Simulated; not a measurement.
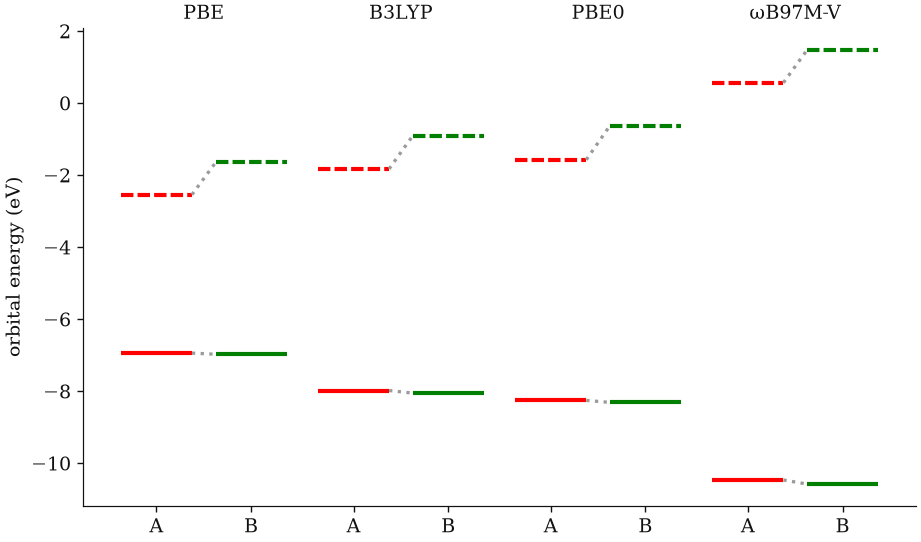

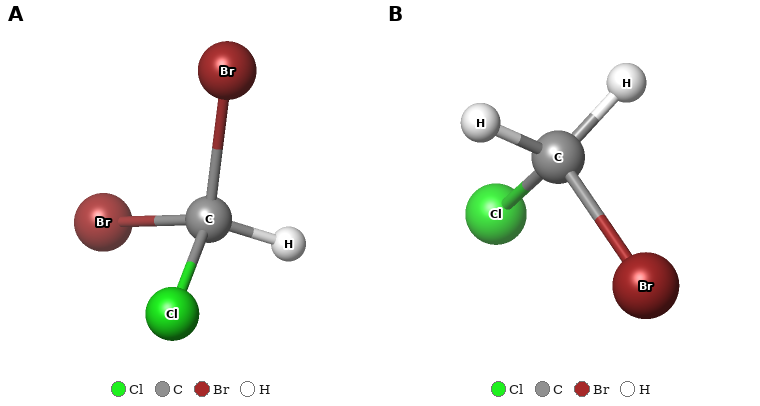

One change: A, CHBr₂Cl (SMILES ClC(Br)Br), becomes B, CH₂BrCl (SMILES ClCBr). Br on C is replaced by H. HOMO (solid) and LUMO (dashed) computed in def2-TZVPP at PBE0-D4/def2-TZVP geometries, both minima by their frequencies, gas phase. Empty levels above zero depend strongly on the basis.

> What does the change do to HOMO and LUMO?

PBE: the HOMO falls by 0.03 eV, the LUMO rises by 0.89 eV, and the separation goes from 4.40 to 5.32 eV. B3LYP: the HOMO falls by 0.07 eV, the LUMO rises by 0.92 eV, and the separation goes from 6.15 to 7.15 eV. PBE0: the HOMO falls by 0.05 eV, the LUMO rises by 0.95 eV, and the separation goes from 6.68 to 7.68 eV. ωB97M-V: the HOMO falls by 0.11 eV, the LUMO rises by 0.91 eV, and the separation goes from 11.03 to 12.05 eV.

> Do the functionals agree on the effect?

They agree on the direction for both levels; the HOMO shift lies between −0.11 and −0.03 eV and the LUMO shift between 0.89 and 0.95 eV, while the separations themselves differ by up to 6.7 eV between functionals.
